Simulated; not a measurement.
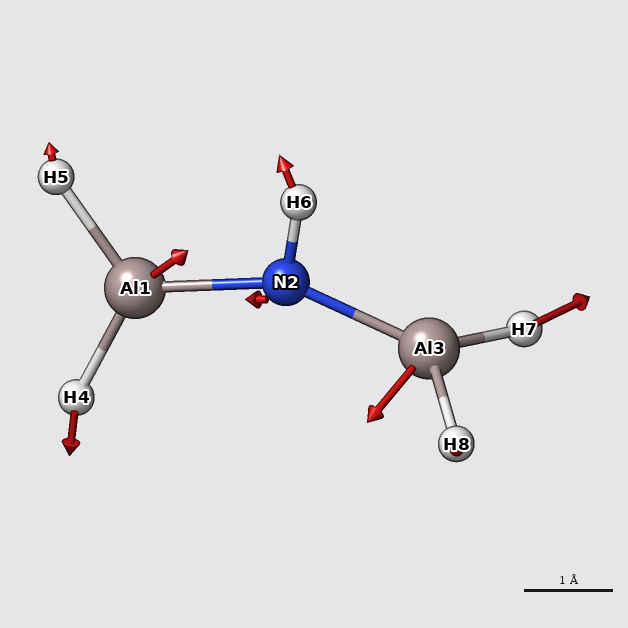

Arrows show the forces on the atoms, 0.7 Å of arrow for 1 eV/Å; forces under a tenth of the largest aren't drawn. Level of theory: PBE-D4/def2-TZVPP.

### Which bond do the forces act along most?

Al3–H7, now 1.507 Å: the forces push its atoms apart, so a first step downhill lengthens it.

List the force components in the frame of the picture (x right, y up, z towards the viewer), in eV/Å.

| atom | Fx | Fy | Fz |
| --- | --- | --- | --- |
| Al1 | 0.58 | 0.41 | 0.54 |
| N2 | −0.36 | 0.00 | −0.20 |
| Al3 | −0.75 | −0.90 | 0.61 |
| H4 | −0.08 | −0.72 | −0.38 |
| H5 | −0.06 | 0.31 | 0.04 |
| H6 | −0.22 | 0.53 | 0.08 |
| H7 | 0.90 | 0.44 | −0.92 |
| H8 | 0.00 | −0.06 | 0.23 |

The PBE-D4/def2-TZVPP run behind this (8 atoms in its input) took 1.2 s on 4 threads (processor not recorded). The program was a development build.
